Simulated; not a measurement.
# AlBSb2: what a guessed cell relaxes into

The task: take a trial cell of AlBSb2 to zero force and stress.

Computed with an electronic-structure code (DFT PBE, scalar-relativistic, plane waves, PAW, unless a step's input says otherwise).

## (1) Starting point

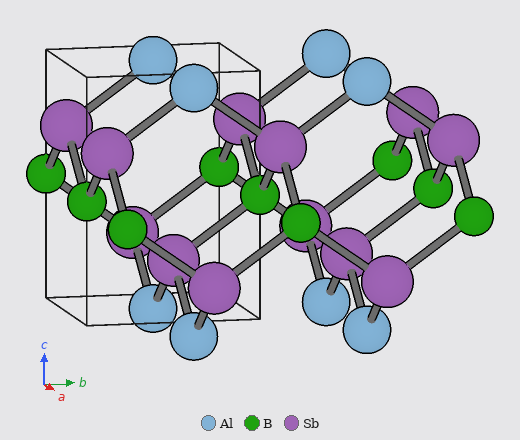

Start, viewed slightly off an axis; aluminium light blue, boron green, antimony purple. 2×2×1 cells are drawn. Atoms on the faces are drawn again on the opposite ones.

As a file:

```cif
data_structure
_symmetry_space_group_name_H-M 'P-4m2'
_symmetry_Int_Tables_number 115
_cell_length_a 3.8944
_cell_length_b 3.8944
_cell_length_c 5.5075
_cell_angle_alpha 90.000
_cell_angle_beta 90.000
_cell_angle_gamma 90.000
_cell_volume 83.53
loop_
_atom_site_label
_atom_site_type_symbol
_atom_site_symmetry_multiplicity
_atom_site_Wyckoff_symbol
_atom_site_fract_x
_atom_site_fract_y
_atom_site_fract_z
_atom_site_occupancy
Al1 Al 1 b 0.50000 0.50000 0.00000 1
B1 B 1 d 0.00000 0.00000 0.50000 1
Sb1 Sb 2 g 0.00000 0.50000 0.25000 1
```

The start is an ordering of an alloy on its end members' structure types: elements ordered on the sites of the AlSb type, B/Al on Al (P-4m2, No. 115).

## (2) A first look at the guess

input.yaml

```yaml
crystal:
  lattice:
    - [3.89439815, 0.0, 0.0]
    - [0.0, 3.89439815, 0.0]
    - [0.0, 0.0, 5.50751067]
  atoms:
    - { symbol: Al, position: [0.5, 0.5, 0.0] }
    - { symbol: B, position: [0.0, 0.0, 0.5] }
    - { symbol: Sb, position: [0.0, 0.5, 0.25] }
    - { symbol: Sb, position: [0.5, 0.0, 0.75] }
basis:
  ecutwfc: 420
kpoints:
  mp_grid: { grid: [4, 4, 4] }
hamiltonian:
  xc: pbe
scf:
  occupations: { method: gaussian, width: 0.1 }
  lower_state_search: "off"
output:
  forces: true
  stress: true
  eigenvalues: true
```

Started as:

```bash
$ dft run input.yaml --threads 1 --pin off --max-ram 2560MiB --backend cpu --events-out ev --progress --plain --runs-dir out
```

Log, shortened:

```text
Warning: RAYON_NUM_THREADS=1 ignored (pool sized by the plan → 1); use --threads N
[...]
Pseudopotentials: kind: paw
Pseudopotential: Al, paw, valence charge 3, recommended cutoff 420 eV (normal), Al.paw
Pseudopotential: B, paw, valence charge 3, recommended cutoff 420 eV (normal), B.paw
Pseudopotential: Sb, paw, valence charge 15, recommended cutoff 420 eV (normal), Sb.paw
Functional definition: PBE
[...]
Crystal: 4 atoms, lattice volume = 83.529 Å³
Basis set: ecut = 420 eV, 1659 PW (Γ), exchange–correlation on 54×54×80 points (8 copies of the dense FFT grid, shifted against one another)
Bands: 22, of which v1, the nominal top of the filled ones, is band 18 counted from 1 (17 counted from 0)
Symmetry: 8 space group operations
[...]
SCF converged after 7 iterations
Free energy (F): -13659.861005 eV
[...]
E sigma→0 (E₀):  -13659.859990 eV
Entropy (-TS):   -0.002031 eV (-0.508 meV/atom)
Fermi energy:    9.629662 eV
[...]
--- Forces (eV/Å), atoms counted from 1 ---
  atom   1  Al     0.00000000    -0.00000000    -0.00000000
  atom   2  B      0.00000000    -0.00000000    -0.00000000
  atom   3  Sb    -0.00000000     0.00000000     3.93242287
  atom   4  Sb     0.00000000     0.00000000    -3.93242287
[...]
--- Stress (GPa, compression-positive) ---
       16.570128       0.000000       0.000000
        0.000000      16.570128       0.000000
        0.000000       0.000000      14.776340
  P = ⅓ Tr σ = 15.9722 GPa (159.722 kbar)
--- Band table (eV; the first three rows and the last of 18) ---
[... band rows left out ...]
[...]
```

Run time: 3.3 s. Hardware: 1 thread of AMD EPYC 7R43 (Zen 3), shared host; peak memory 0.35 GiB.

Read-out: pressure 16.0 GPa, largest force 3.93 eV/Å, gap on this mesh none (metal). A guess like this is first relaxed loosely on the coarse mesh.

(Continued in part 2 of 3.)
